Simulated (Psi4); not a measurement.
Run report: TiCl2F2, single-point calculation

System: TiCl2F2.
Method: B3LYP/cc-pVTZ, RKS (Psi4 1.11).

The geometry comes from this level: PBE0-D4/def2-TZVP.

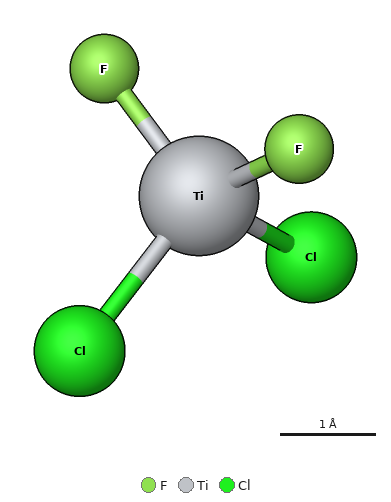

*The structure (ball-and-stick view, seen at a tilt). Sticks mark near contacts.*

Bond lengths as drawn: Cl–Ti 2.17 Å and F–Ti 1.73 Å.

**The input (run.py)**
```python
import psi4

psi4.set_memory('1600 MB')
psi4.set_num_threads(1)
psi4.core.set_output_file('psi4.out', False)

m = psi4.geometry("""
0 1
F     -0.136700    -0.246700     1.769300
Ti     0.055200    -0.056400     0.057100
F      1.386100    -1.030000    -0.477000
Cl    -1.758200    -0.694200    -0.949800
Cl     0.453600     2.027300    -0.399500
symmetry c1
""")

psi4.set_options(dict(basis='cc-pVTZ', scf_type='df', guess='huckel'))

e = psi4.energy('b3lyp')
print(f'total energy {e:.8f} hartree = {e * 27.211386:.5f} eV')
for k, v in sorted(psi4.core.scalar_variables().items()):
    print(f'{k:45s} {v:18.10f}')
```

Launch command:
```bash
python run.py
```

**Output**
```
=> Loading Basis Set <=

    Name: CC-PVTZ
    Role: ORBITAL
    Keyword: BASIS

         ---------------------------------------------------------
                                   SCF
                              RKS Reference
                        1 Threads,   1525 MiB Core
         ---------------------------------------------------------

  ==> Geometry <==

    Molecular point group: c1
    Full point group: C1

    Geometry (in Angstrom), charge = 0, multiplicity = 1:

       Center              X                  Y                   Z               Mass
    ------------   -----------------  -----------------  -----------------  -----------------
         F           -0.013292692460    -0.372804329269     1.896921862251    18.998403162730
         TI           0.178607307540    -0.182504329269     0.184721862251    47.947941980000
         F            1.509507307540    -1.156104329269    -0.349378137749    18.998403162730
         CL          -1.634792692460    -0.820304329269    -0.822178137749    34.968852682000
         CL           0.577007307540     1.901195670731    -0.271878137749    34.968852682000

  Running in c1 symmetry.

  Rotational constants: A =      0.08117  B =      0.05693  C =      0.04786 [cm^-1]
  Rotational constants: A =   2433.33659  B =   1706.68671  C =   1434.79426 [MHz]
  Nuclear repulsion =  462.845127802767365

  Charge       = 0
  Multiplicity = 1
  Electrons    = 74
  Nalpha       = 37
  Nbeta        = 37

  ==> Algorithm <==

  SCF Algorithm Type is DF.
  DIIS enabled.
  MOM disabled.
  Fractional occupation disabled.
  Guess Type is HUCKEL.
  Energy threshold   = 1.00e-06
  Density threshold  = 1.00e-06
  Integral threshold = 1.00e-12

  ==> Primary Basis <==

  Basis Set: CC-PVTZ
    Blend: CC-PVTZ
    Number of shells: 64
    Number of basis functions: 196
    Number of Cartesian functions: 232
    Spherical Harmonics?: true
    Max angular momentum: 4

  ==> DFT Potential <==

   => LibXC <=

    Version 7.1.2

   => Composite Functional: B3LYP <=

    B3LYP Hyb-GGA Exchange-Correlation Functional

    Deriv               =              1
    GGA                 =           TRUE
    Meta                =          FALSE

    Exchange Hybrid     =           TRUE
    MP2 Hybrid          =          FALSE

   => Exchange Functionals <=

    0.0800   Slater exchange
    0.7200         Becke 88

   => Exact (HF) Exchange <=

    0.2000               HF

   => Correlation Functionals <=

    0.1900   Vosko, Wilk & Nusair (VWN5_RPA)
    0.8100   Lee, Yang & Parr

   => LibXC Density Thresholds  <==

    XC_HYB_GGA_XC_B3LYP:  1.00E-15

   => Molecular Quadrature <=

    Radial Scheme          =       TREUTLER
    Pruning Scheme         =           NONE
    Nuclear Scheme         =       TREUTLER

    Blocking Scheme        =         OCTREE
    BS radius alpha        =              1
    Pruning alpha          =              1
    Radial Points          =             75
    Spherical Points       =            302
    Total Points           =         109516
    Total Blocks           =            924
    Max Points             =            256
    Max Functions          =            196
    Weights Tolerance      =       1.00E-15

   => Loading Basis Set <=

    Name: (CC-PVTZ AUX)
    Role: JKFIT
    Keyword: DF_BASIS_SCF

  ==> Integral Setup <==

  DFHelper Memory: AOs need 0.204 GiB; user supplied 0.648 GiB.
  SCF_SUBTYPE=INCORE selected. In-core MEM_DF algorithm will be used.
  Using in-core AOs.

  ==> MemDFJK: Density-Fitted J/K Matrices <==

    J tasked:                   Yes
    K tasked:                   Yes
    wK tasked:                   No
    Memory [MiB]:               663
    Algorithm:                 Core
    Schwarz Cutoff:           1E-12
    Mask sparsity (%):       0.4998
    Fitting Condition:        1E-10

   => Auxiliary Basis Set <=

  Basis Set: (CC-PVTZ AUX)
    Blend: CC-PVTZ-JKFIT + DEF2-UNIVERSAL-JKFIT
    Number of shells: 182
    Number of basis functions: 664
    Number of Cartesian functions: 859
    Spherical Harmonics?: true
    Max angular momentum: 6

  Cached 100.0% of DFT collocation blocks in 0.469 [GiB].

  Minimum eigenvalue in the overlap matrix is 6.8859734606E-05.
  Reciprocal condition number of the overlap matrix is 1.4799123138E-05.
    Using symmetric orthogonalization.

  ==> Pre-Iterations <==

   -------------------------------------------------------
    Irrep   Nso     Nmo     Nalpha   Nbeta   Ndocc  Nsocc
   -------------------------------------------------------
     A        196     196      37      37      37       0
   -------------------------------------------------------
    Total     196     196      37      37      37       0
   -------------------------------------------------------

  ==> Iterations <==

                           Total Energy        Delta E     RMS |[F,P]|

   @DF-RKS iter   1: -1969.17010059659606   -1.96917e+03   1.04471e-02 DIIS/ADIIS
   @DF-RKS iter   2: -1953.47713483402163    1.56930e+01   3.83594e-02 DIIS/ADIIS
   @DF-RKS iter   3: -1969.94916465073288   -1.64720e+01   2.13578e-03 DIIS/ADIIS
   @DF-RKS iter   4: -1969.98585092255485   -3.66863e-02   1.56809e-03 DIIS/ADIIS
   @DF-RKS iter   5: -1970.02605880184501   -4.02079e-02   4.67485e-04 DIIS/ADIIS
   @DF-RKS iter   6: -1970.02863400368278   -2.57520e-03   1.00911e-04 DIIS/ADIIS
   @DF-RKS iter   7: -1970.02880548172493   -1.71478e-04   3.24887e-05 DIIS
   @DF-RKS iter   8: -1970.02882505734533   -1.95756e-05   8.37125e-06 DIIS
   @DF-RKS iter   9: -1970.02882616914508   -1.11180e-06   2.50599e-06 DIIS
   @DF-RKS iter  10: -1970.02882625743086   -8.82858e-08   8.94323e-07 DIIS
  Energy and wave function converged.

  ==> Post-Iterations <==

   Electrons on quadrature grid:
      Ntotal   =   74.0000913264 ; deviation = 9.133e-05

    Orbital Energies [Eh]
    ---------------------

    Doubly Occupied:

       1A   -178.996401     2A   -101.582165     3A   -101.582163
       4A    -24.715785     5A    -24.715730     6A    -20.033118
       7A    -16.744416     8A    -16.743800     9A    -16.743461
      10A     -9.488743    11A     -9.488741    12A     -7.247121
      13A     -7.247119    14A     -7.245219    15A     -7.245217
      16A     -7.244999    17A     -7.244997    18A     -2.496269
      19A     -1.620164    20A     -1.612097    21A     -1.603955
      22A     -1.188419    23A     -1.180248    24A     -0.839227
      25A     -0.833537    26A     -0.501154    27A     -0.499061
      28A     -0.480881    29A     -0.478054    30A     -0.473029
      31A     -0.454204    32A     -0.412366    33A     -0.404222
      34A     -0.384037    35A     -0.367451    36A     -0.363181
      37A     -0.352388

    Virtual:

      38A     -0.140652    39A     -0.136974    40A     -0.115171
      41A     -0.098874    42A     -0.088891    43A     -0.018528
      44A      0.023259    45A      0.025882    46A      0.028237
      47A      0.103429    48A      0.105765    49A      0.109191
      50A      0.111255    51A      0.114091    52A      0.120451
      53A      0.156122    54A      0.166462    55A      0.175676
      56A      0.233604    57A      0.285688    58A      0.323883
      59A      0.336235    60A      0.344128    61A      0.351408
      62A      0.369162    63A      0.397486    64A      0.408144
      65A      0.416678    66A      0.424364    67A      0.427256
      68A      0.460109    69A      0.471205    70A      0.487743
      71A      0.514426    72A      0.522798    73A      0.595803
      74A      0.604316    75A      0.610687    76A      0.643388
      77A      0.661643    78A      0.669151    79A      0.691658
      80A      0.732631    81A      0.787800    82A      0.792515
      83A      0.836045    84A      0.848386    85A      0.937616
      86A      0.954700    87A      0.968912    88A      1.004393
      89A      1.023244    90A      1.035480    91A      1.072834
      92A      1.215769    93A      1.239193    94A      1.292033
      95A      1.315487    96A      1.559046    97A      1.590523
      98A      1.622526    99A      1.724900   100A      1.766799
     101A      1.768660   102A      1.809496   103A      1.847456
     104A      1.864243   105A      1.866057   106A      1.866525
     107A      1.879838   108A      1.888226   109A      1.897733
     110A      1.905550   111A      1.939998   112A      1.945458
     113A      1.969588   114A      1.971477   115A      1.977563
     116A      1.998830   117A      2.036572   118A      2.036804
     119A      2.047101   120A      2.049051   121A      2.049724
     122A      2.063088   123A      2.072467   124A      2.080638
     125A      2.128255   126A      2.139713   127A      2.165089
     128A      2.196448   129A      2.244805   130A      2.255833
     131A      2.274641   132A      2.290346   133A      2.327274
     134A      2.336727   135A      2.348855   136A      2.353359
     137A      2.359717   138A      2.360254   139A      2.403231
     140A      2.432956   141A      2.440936   142A      2.449451
     143A      2.649228   144A      3.082711   145A      3.102350
     146A      3.113460   147A      3.156103   148A      3.178978
     149A      3.195516   150A      3.223682   151A      3.225945
     152A      3.412232   153A      3.440799   154A      3.520289
     155A      3.551566   156A      3.571415   157A      3.584069
     158A      3.600698   159A      3.612849   160A      3.643455
     161A      3.774808   162A      3.914097   163A      4.668914
     164A      4.674576   165A      4.682582   166A      4.702711
     167A      5.132529   168A      5.151782   169A      5.243416
     170A      5.246777   171A      6.822162   172A      6.822681
     173A      6.825403   174A      6.828899   175A      6.849657
     176A      6.860363   177A      6.868354   178A      6.873263
     179A      6.950324   180A      6.966212   181A      6.966367
     182A      6.996059   183A      7.089133   184A      7.099630
     185A      8.246140   186A      8.247310   187A      8.275650
     188A      8.288490   189A      8.573600   190A      8.619075
     191A      8.619319   192A      8.671436   193A      8.717579
     194A      8.794221   195A     11.639685   196A     11.667720

    Final Occupation by Irrep:
              A
    DOCC [    37 ]
    NA   [    37 ]
    NB   [    37 ]

  @DF-RKS Final Energy: -1970.02882625743086

   => Energetics <=

    Nuclear Repulsion Energy =            462.8451278027673652
    One-Electron Energy =               -3635.5763083870733681
    Two-Electron Energy =                1299.0402027369393636
    DFT Exchange-Correlation Energy =     -96.3378484100642254
    Empirical Dispersion Energy =           0.0000000000000000
    VV10 Nonlocal Energy =                  0.0000000000000000
    Total Energy =                      -1970.0288262574308646

Computation Completed

Properties will be evaluated at   0.000000,   0.000000,   0.000000 [a0]

Properties computed using the SCF density matrix

 Multipole Moments:

 ------------------------------------------------------------------------------------
     Multipole            Electronic (a.u.)      Nuclear  (a.u.)        Total (a.u.)
 ------------------------------------------------------------------------------------

 L = 1.  Multiply by 2.5417464519 to convert [e a0] to [Debye]
 Dipole X            :          1.0562662           -1.1093812           -0.0531150
 Dipole Y            :         -1.0792112            1.1336082            0.0543970
 Dipole Z            :          1.0920114           -1.1474081           -0.0553966
 Magnitude           :                                                    0.0940693

 ------------------------------------------------------------------------------------

	total time  =         16 seconds =       0.27 minutes
```

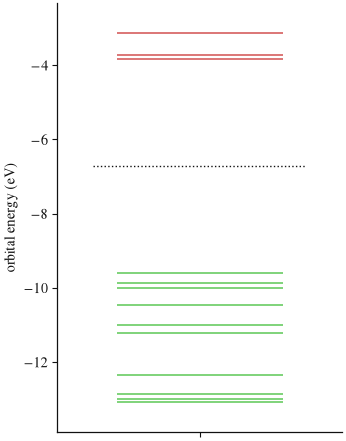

*Orbital energies near the frontier; the dotted line parts filled from empty levels, and levels within 0.02 eV of each other stand side by side.*

Highest filled −9.59 eV, lowest empty −3.83 eV, 5.76 eV apart.

**Key numbers**

| quantity | value |
| --- | --- |
| outcome | converged |
| total energy | −1970.028826 hartree |
| basis functions | 196 |
| HOMO | −9.59 eV |
| LUMO | −3.83 eV |
| dipole moment | 0.24 D |
| hardware | 1 thread of Intel Xeon (Granite Rapids), 16 GiB of memory available, shared host |
| wall time | 16 s |
| peak memory | 1.4 GiB |
